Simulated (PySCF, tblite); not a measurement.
# C4H8BrNSi: geometry, infrared bands and NMR shifts

Aim: predict the infrared bands and NMR shifts of C4H8BrNSi (`C=N/C=C(\Br)C[SiH3]`).

The runs use tblite 0.8.0 and PySCF 2.14.0, with density-fitted response routines of our own; the level of theory stands in each step. All values are computed, except where a source is named. Atoms count from 0, in the outputs and in this text.

**1. The molecule as given**

15 atoms, charge 0, multiplicity 1; geometry from: force field or distance geometry start.

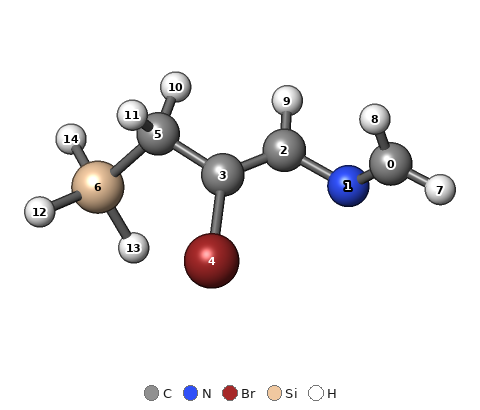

The starting geometry (carbon grey, nitrogen blue, bromine red, silicon light orange, hydrogen white), atoms numbered.

**2. Relaxing the molecule with GFN2-xTB**

What the job is given:

```
{"job": {"kind": "relax", "xc": "GFN2-xTB", "basis": "xTB"}, "charge": 0, "multiplicity": 1}
C      3.317600    -0.256900    -0.299700
N      2.186100     0.023600    -0.934900
C      1.066400     0.446200    -0.175600
C      0.027400    -0.327100     0.091000
Br    -0.082400    -2.155900    -0.452200
C     -1.114000     0.210800     0.884200
Si    -2.676800     0.101400    -0.129200
H      4.199600    -0.581200    -0.839400
H      3.341700    -0.146700     0.772100
H      1.070700     1.481900     0.166500
H     -0.869000     1.283700     1.073300
H     -1.220600    -0.295500     1.869700
H     -3.491400    -1.019700     0.415900
H     -2.378800    -0.166600    -1.537000
H     -3.381000     1.409800     0.050800
```

Run with:

```bash
> OMP_NUM_THREADS=1 python probes_run.py task.json out
```

This one command runs all jobs of the session in turn.

Log:

```text
step      E/eV     max force
  0    -579.72081    4.271
  1    -579.88433    3.599
  2    -579.98226    0.544
  3    -580.00376    0.377
  4    -580.02809    0.392
  5    -580.03527    0.249
  6    -580.04409    0.274
  7    -580.05086    0.236
  8    -580.05761    0.245
  9    -580.06627    0.301
 10    -580.07377    0.229
 11    -580.08010    0.186
 12    -580.08542    0.206
 13    -580.09048    0.186
 14    -580.09438    0.185
 15    -580.09692    0.125
 16    -580.09887    0.114
 17    -580.10089    0.143
 18    -580.10294    0.122
 19    -580.10461    0.102
 20    -580.10585    0.089
 21    -580.10696    0.085
 22    -580.10818    0.099
 23    -580.10960    0.121
 24    -580.11113    0.136
 25    -580.11253    0.120
 26    -580.11372    0.083
 27    -580.11477    0.081
 28    -580.11575    0.088
 29    -580.11664    0.094
 30    -580.11740    0.071
 31    -580.11814    0.077
 32    -580.11904    0.077
 33    -580.12026    0.113
 34    -580.12191    0.152
 35    -580.12369    0.140
 36    -580.12516    0.090
 37    -580.12632    0.084
 38    -580.12742    0.081
 39    -580.12888    0.099
 40    -580.13115    0.118
 41    -580.13436    0.163
 42    -580.13813    0.196
 43    -580.14225    0.170
 44    -580.14520    0.122
 45    -580.14571    0.322
 46    -580.14749    0.158
 47    -580.14854    0.103
 48    -580.15061    0.113
 49    -580.15188    0.102
 50    -580.15364    0.100
 51    -580.15632    0.118
 52    -580.15922    0.134
 53    -580.16155    0.126
 54    -580.16469    0.146
 55    -580.16959    0.260
 56    -580.17555    0.287
 57    -580.18065    0.340
 58    -580.18719    0.173
 59    -580.19047    0.172
 60    -580.19472    0.197
 61    -580.20191    0.220
 62    -580.20880    0.217
 63    -580.21556    0.319
 64    -580.21517    0.512
 65    -580.22690    0.189
 66    -580.23236    0.202
 67    -580.24236    0.374
 68    -580.24860    0.294
 69    -580.25479    0.237
 70    -580.25838    0.214
 71    -580.26175    0.135
 72    -580.26453    0.167
 73    -580.26377    0.402
 74    -580.26807    0.126
 75    -580.26896    0.083
 76    -580.27063    0.110
 77    -580.27147    0.092
 78    -580.27320    0.092
 79    -580.27443    0.084
 80    -580.27548    0.075
 81    -580.27633    0.082
 82    -580.27720    0.063
 83    -580.27793    0.054
 84    -580.27859    0.060
 85    -580.27930    0.062
 86    -580.28020    0.086
 87    -580.28122    0.085
 88    -580.28214    0.081
 89    -580.28276    0.057
 90    -580.28329    0.053
 91    -580.28364    0.048
 92    -580.28393    0.049
 93    -580.28416    0.042
 94    -580.28456    0.057
 95    -580.28506    0.080
 96    -580.28566    0.082
 97    -580.28620    0.068
 98    -580.28671    0.073
 99    -580.28723    0.097
100    -580.28777    0.062
101    -580.28831    0.050
102    -580.28897    0.067
103    -580.29002    0.128
104    -580.29173    0.234
105    -580.29393    0.268
106    -580.29625    0.265
107    -580.29833    0.162
108    -580.29977    0.155
109    -580.30070    0.156
110    -580.30159    0.086
111    -580.30219    0.059
112    -580.30276    0.063
113    -580.30332    0.081
114    -580.30428    0.074
115    -580.30519    0.069
116    -580.30574    0.076
117    -580.30600    0.032
118    -580.30613    0.033
119    -580.30628    0.034
120    -580.30643    0.036
121    -580.30663    0.035
122    -580.30682    0.027
123    -580.30700    0.033
124    -580.30716    0.029
125    -580.30729    0.035
126    -580.30738    0.027
127    -580.30746    0.025
128    -580.30755    0.023
129    -580.30766    0.027
130    -580.30780    0.038
131    -580.30800    0.051
132    -580.30823    0.052
133    -580.30850    0.043
134    -580.30876    0.036
135    -580.30895    0.028
136    -580.30905    0.034
137    -580.30913    0.026
138    -580.30919    0.020
139    -580.30930    0.017
140    -580.30936    0.015
141    -580.30942    0.012
142    -580.30946    0.012
143    -580.30949    0.013
144    -580.30951    0.014
145    -580.30954    0.013
146    -580.30956    0.013
147    -580.30958    0.012
148    -580.30961    0.013
149    -580.30964    0.018
150    -580.30969    0.018
151    -580.30976    0.026
152    -580.30984    0.030
153    -580.30992    0.045
154    -580.31003    0.054
155    -580.31019    0.059
156    -580.31040    0.042
157    -580.31063    0.036
158    -580.31076    0.025
159    -580.31086    0.038
160    -580.31093    0.016
161    -580.31097    0.013
162    -580.31101    0.011
163    -580.31103    0.010
```

Step by step: (not every step is listed)

| step | energy from step 0 (eV) | largest force (eV/Å) |
| --- | --- | --- |
| 0 | 0.0000 | 4.2714 |
| 1 | -0.1635 | 3.5986 |
| 2 | -0.2614 | 0.5438 |
| 3 | -0.2830 | 0.3768 |
| 4 | -0.3073 | 0.3919 |
| 5 | -0.3145 | 0.2485 |
| 6 | -0.3233 | 0.2742 |
| 7 | -0.3300 | 0.2357 |
| 8 | -0.3368 | 0.2454 |
| 23 | -0.3888 | 0.1208 |
| 38 | -0.4066 | 0.0810 |
| 53 | -0.4407 | 0.1256 |
| 68 | -0.5278 | 0.2935 |
| 83 | -0.5571 | 0.0545 |
| 98 | -0.5659 | 0.0728 |
| 113 | -0.5825 | 0.0813 |
| 128 | -0.5867 | 0.0232 |
| 143 | -0.5887 | 0.0127 |
| 158 | -0.5899 | 0.0253 |
| 159 | -0.5901 | 0.0381 |
| 160 | -0.5901 | 0.0162 |
| 161 | -0.5902 | 0.0126 |
| 162 | -0.5902 | 0.0111 |
| 163 | -0.5902 | 0.0101 |

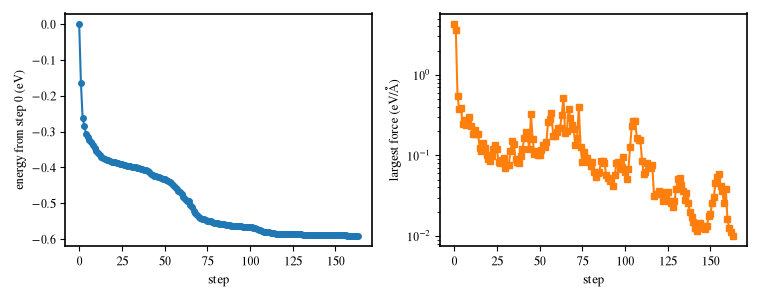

Energy and force, step by step.

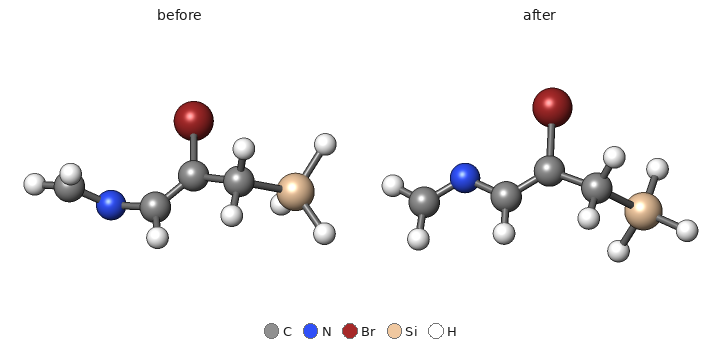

Before and after, at one scale.

Distances of close pairs at the start and the end, largest changes first:

| bond | before (Å) | after (Å) | change (Å) |
| --- | --- | --- | --- |
| C0–N1 | 1.328 | 1.262 | -0.066 |
| C5–Si6 | 1.866 | 1.924 | +0.058 |
| N1–C2 | 1.417 | 1.368 | -0.050 |
| Si6–H14 | 1.497 | 1.462 | -0.034 |
| Si6–H12 | 1.489 | 1.459 | -0.030 |
| C5–H10 | 1.117 | 1.091 | -0.026 |
| C5–H11 | 1.113 | 1.091 | -0.023 |
| C0–H8 | 1.078 | 1.096 | +0.018 |

The end geometry stands in the next job.

**3. Harmonic vibrations with GFN2-xTB**

What the job is given:

```
{"job": {"kind": "ir", "xc": "GFN2-xTB", "basis": "xTB"}, "charge": 0, "multiplicity": 1}
C      3.251711    -0.180687    -0.596892
N      2.160065    -0.703411    -0.241046
C      1.119827     0.063351     0.206701
C     -0.036465    -0.494626     0.586059
Br    -0.203433    -2.381497     0.473201
C     -1.242049     0.224882     1.031282
Si    -2.550589     0.302942    -0.377441
H      4.039427    -0.830817    -0.942841
H      3.453826     0.896042    -0.577446
H      1.228711     1.150527     0.263349
H     -0.969519     1.235701     1.337567
H     -1.687749    -0.279508     1.889279
H     -2.999589    -1.048587    -0.693819
H     -1.917474     0.934598    -1.535973
H     -3.651112     1.119081     0.133488
```

Log:

```text
mode    cm-1     km/mol
  1      41.4      0.71
  2      86.2      0.22
  3     107.9      0.52
  4     120.6      0.60
  5     137.3      5.73
  6     234.0      1.01
  7     287.0      0.95
  8     348.0     11.43
  9     459.7      3.43
 10     487.9     12.92
 11     516.5     30.52
 12     561.0      9.91
 13     610.7     23.27
 14     657.9      1.51
 15     721.4     32.76
 16     757.8     82.59
 17     773.8    218.60
 18     783.6    393.56
 19     800.7    158.73
 20     852.7      3.79
 21     942.8      9.31
 22    1036.3     20.91
 23    1108.4      6.16
 24    1142.8     69.38
 25    1187.4    102.06
 26    1222.1     23.40
 27    1266.9     32.57
 28    1416.0      3.76
 29    1451.1      7.36
 30    1623.3    106.86
 31    1693.9     53.84
 32    2274.4    195.94
 33    2284.6    358.94
 34    2317.6    224.01
 35    2874.3     81.98
 36    2900.1     93.83
 37    2980.1     34.42
 38    2985.0     11.12
 39    3095.7     13.07
```

Which atoms move in the most intense modes:

| cm⁻¹ | km/mol | atoms |
| --- | --- | --- |
| 774 | 218.6 | H12 47 %, H13 40 % |
| 784 | 393.6 | H12 37 %, H14 33 %, H13 23 % |
| 801 | 158.7 | C5 25 %, H11 24 %, H10 24 % |
| 1187 | 102.1 | H11 37 %, H10 33 %, C5 22 % |
| 1623 | 106.9 | C2 39 %, C3 38 %, N1 11 % |
| 2274 | 195.9 | H13 94 % |
| 2285 | 358.9 | H14 94 % |
| 2318 | 224.0 | H12 97 % |

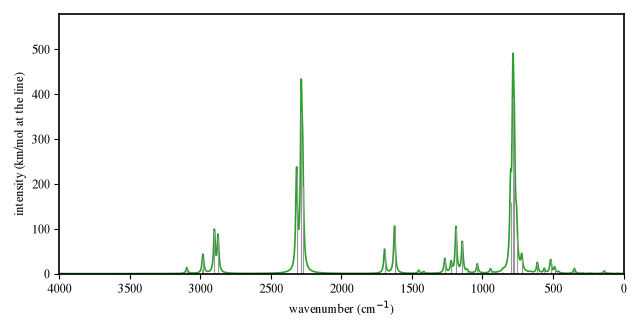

The infrared spectrum from these modes, unscaled. Lines are broadened to a width of 14 cm⁻¹ (Lorentzian).

**4. Nuclear shieldings: PBE0/pcSseg-1**

Settings changed since step 3:

```diff
@@ -1,2 +1,2 @@
-{"job": {"kind": "ir", "xc": "GFN2-xTB", "basis": "xTB"}, "charge": 0, "multiplicity": 1}
+{"job": {"kind": "nmr", "xc": "PBE0", "basis": "pcSseg-1"}, "charge": 0, "multiplicity": 1}
 C      3.251711    -0.180687    -0.596892
```

With the program's defaults for keys left out, this is: GIAO PBE0/pcSseg-1 NMR shielding, non-relativistic, gas phase.

Log:

```text
coarse grid: 59360 points
cycle   1  E = -3074.5599259327  dE = -4.189e-01  |g| = 7.562e-01  |ddm| = 3.777e+00
cycle   2  E = -3074.5504046500  dE =  9.521e-03  |g| = 5.427e-01  |ddm| = 9.307e-01
cycle   3  E = -3074.5838864394  dE = -3.348e-02  |g| = 2.642e-01  |ddm| = 7.082e-01
cycle   4  E = -3074.5986582576  dE = -1.477e-02  |g| = 6.027e-02  |ddm| = 2.490e-01
cycle   5  E = -3074.5993217908  dE = -6.635e-04  |g| = 1.336e-02  |ddm| = 5.527e-02
cycle   6  E = -3074.5993667324  dE = -4.494e-05  |g| = 2.653e-03  |ddm| = 1.517e-02
cycle   7  E = -3074.5993673320  dE = -5.996e-07  |g| = 2.047e-03  |ddm| = 4.034e-03
final grid: 123800 points
cycle   8  E = -3074.5993613203  dE =  3.477e-06  |g| = 4.181e-03  |ddm| = 6.087e-03
cycle   9  E = -3074.5993463184  dE =  1.500e-05  |g| = 8.608e-03  |ddm| = 1.210e-02
cycle  10  E = -3074.5993659428  dE = -1.962e-05  |g| = 2.186e-04  |ddm| = 8.139e-03
cycle  11  E = -3074.5993659546  dE = -1.171e-08  |g| = 3.153e-05  |ddm| = 2.242e-04
cycle  12  E = -3074.5993659547  dE = -1.905e-10  |g| = 1.220e-05  |ddm| = 3.713e-05
converged SCF energy = -3074.5993659547

GIAO shielding tensors (ppm)
atom      isotropic    diamagn.    paramagn.     s11        s22        s33       span
  0 C       34.370     252.320    -217.950    -55.165     35.990    122.284    177.449
  1 N     -135.476     326.077    -461.553   -489.742   -162.340    245.653    735.395
  2 C       45.083     253.292    -208.209    -47.190     82.766     99.673    146.863
  3 C       27.527     257.333    -229.806    -51.641     32.681    101.541    153.183
  4 Br    1994.309    3122.448   -1128.138   1483.368   1819.488   2680.072   1196.704
  5 C      160.758     250.133     -89.375    141.732    147.887    192.656     50.925
  6 Si     412.668     878.776    -466.108    374.289    405.979    457.735     83.446
  7 H       24.517      28.096      -3.579     22.621     23.848     27.081      4.460
  8 H       24.117      30.045      -5.929     21.308     23.456     27.585      6.277
  9 H       24.730      34.251      -9.522     21.762     24.079     28.349      6.587
 10 H       29.322      31.237      -1.915     24.614     27.638     35.715     11.101
 11 H       29.385      29.444      -0.059     24.665     29.046     34.445      9.779
 12 H       27.242      28.507      -1.266     22.826     27.937     30.962      8.137
 13 H       27.983      28.850      -0.867     24.640     26.498     32.810      8.169
 14 H       27.692      28.146      -0.454     24.445     25.035     33.596      9.152
```

It took 53 s on 1 thread of Arm Neoverse N1, shared host; peak memory 0.79 GiB.

Shifts follow as δ = σ(reference) − σ, with reference shieldings (ppm) from runs at the same level and on the same kind of geometry: 1H TMS 31.72, 13C TMS 186.9, 29Si TMS 349.2, 15N NH3 267.7, 79Br HBr 2622. The references are single molecules in the gas phase, so shifts against H2O, NH3, PH3, H3PO4 or CFCl3 are not on the usual liquid scales and can be off by tens of ppm. Atoms listed in one row are averaged.

| atoms | environment | σ (ppm) | δ (ppm) | δ scaled to CDCl3 |
| --- | --- | --- | --- | --- |
| C3 | fully substituted alkene carbon | 27.5 | 159.4 | 138.8 |
| C0 | C=N carbon | 34.4 | 152.6 | 147.0 |
| C2 | alkene CH | 45.1 | 141.8 | 136.5 |
| C5 | allylic sp3 CH2 bonded to Si | 160.8 | 26.2 | 23.6 |
| H8 | hydrogen on a C=N carbon | 24.12 | 7.60 | 7.27 |
| H7 | hydrogen on a C=N carbon | 24.52 | 7.20 | 6.89 |
| H9 | hydrogen on an alkene CH | 24.73 | 6.99 | 6.69 |
| H12, H13, H14 | hydrogen on a silicon bonded to C | 27.64 | 4.08 | – |
| H10, H11 | hydrogen on an allylic sp3 CH2 bonded to Si | 29.35 | 2.36 | 2.33 |
| N1 | imine nitrogen | -135.5 | 403.2 | – |
| Br4 | bromine bonded to C | 1994 | 628 | – |
| Si6 | silicon bonded to C, 3 H | 412.7 | -63.5 | – |

The scaled column applies a straight-line fit of computed shieldings to shifts measured in CDCl3, with any fitted terms for Cl, Br or S neighbours (root-mean-square error 0.16 ppm for H, 1.9 ppm for C).

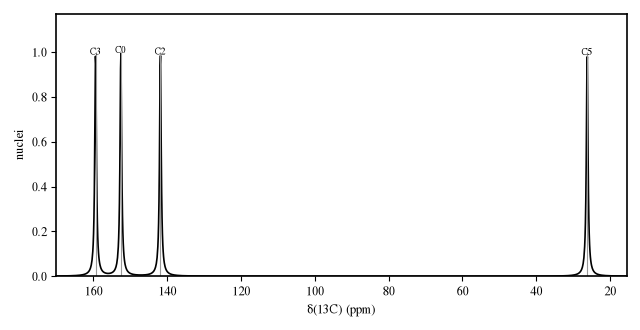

13C lines at the computed shifts, without couplings. Lines are broadened to a width of 0.53 ppm (Lorentzian).

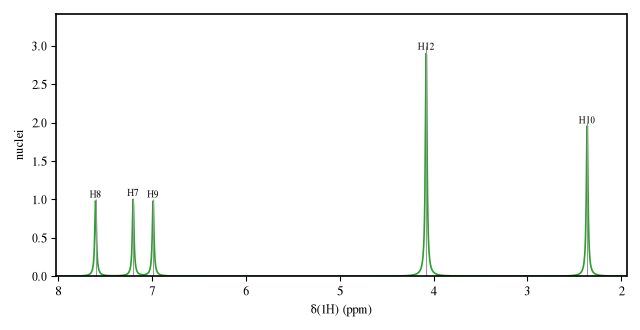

1H lines at the computed shifts, without couplings. Lines are broadened to a width of 0.02 ppm (Lorentzian).

The run also stored atomic charges by several schemes (e):

| atoms | Mulliken | IAO | Hirshfeld | ESP fit |
| --- | --- | --- | --- | --- |
| C0 | 0.01 | -0.13 | 0.00 | 0.07 |
| N1 | -0.37 | -0.24 | -0.14 | -0.48 |
| C2 | 0.20 | -0.08 | -0.04 | 0.39 |
| C3 | -0.32 | -0.04 | 0.01 | -0.25 |
| Br4 | -0.05 | 0.02 | 0.00 | 0.00 |
| C5 | -0.37 | -0.53 | -0.16 | -0.44 |
| Si6 | 0.53 | 0.62 | 0.32 | 0.45 |

Hirshfeld charges:

C0 0.00; N1 -0.14; C2 -0.04; C3 0.01; Br4 0.00; C5 -0.16; Si6 0.32; H7 0.05; H8 0.04; H9 0.04; H10 0.05; H11 0.05; H12 -0.07; H13 -0.07; H14 -0.08

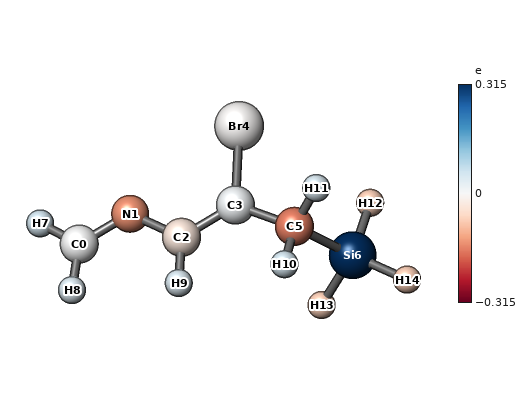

Hirshfeld charges, as colours on the atoms.

Mayer bond orders: C0–N1 1.87, N1–C2 1.14, C2–C3 1.66, C3–Br4 1.12, C3–C5 1.04, C5–Si6 0.87.

**5. Results**

| quantity | value |
| --- | --- |
| strongest single infrared mode (GFN2-xTB) | 784 cm⁻¹, 394 km/mol |
| zero-point energy (GFN2-xTB) | 64.5 kcal/mol |
| 13C shifts against TMS (PBE0/pcSseg-1) | 159.4, 152.6, 141.8, 26.2 ppm |
| 1H shifts against TMS (PBE0/pcSseg-1, means over atoms taken as alike) | 7.60, 7.20, 6.99, 4.08, 2.36 ppm |
| 15N shifts against NH3 (PBE0/pcSseg-1) | 403.2 ppm |
| 79Br shifts against HBr (PBE0/pcSseg-1) | 628 ppm |
| 29Si shifts against TMS (PBE0/pcSseg-1) | -63.5 ppm |

**Reading.** Over 163 steps the energy fell by 0.590 eV; of the close pairs, C0–N1 changed most, 1.328 to 1.262 Å. All 39 modes are real, so the xTB geometry is a minimum. The strongest single mode, at 784 cm⁻¹, is carried by H12, H14, H13. GFN2-xTB is a fitted tight-binding method: band positions and strengths are rough. Its intensities can rank the bands wrongly. C3 stands next to heavy halogen, whose spin-orbit shielding this run leaves out, so the computed shift lies too far downfield, most of all for carbon beside Br or I. At PBE0/pcSseg-1: Shielding is most anisotropic at Br4 (span 1197 ppm, paramagnetic term -1128 ppm). Spin-orbit coupling is left out, which matters for shieldings and couplings at and beside the heavy atoms.
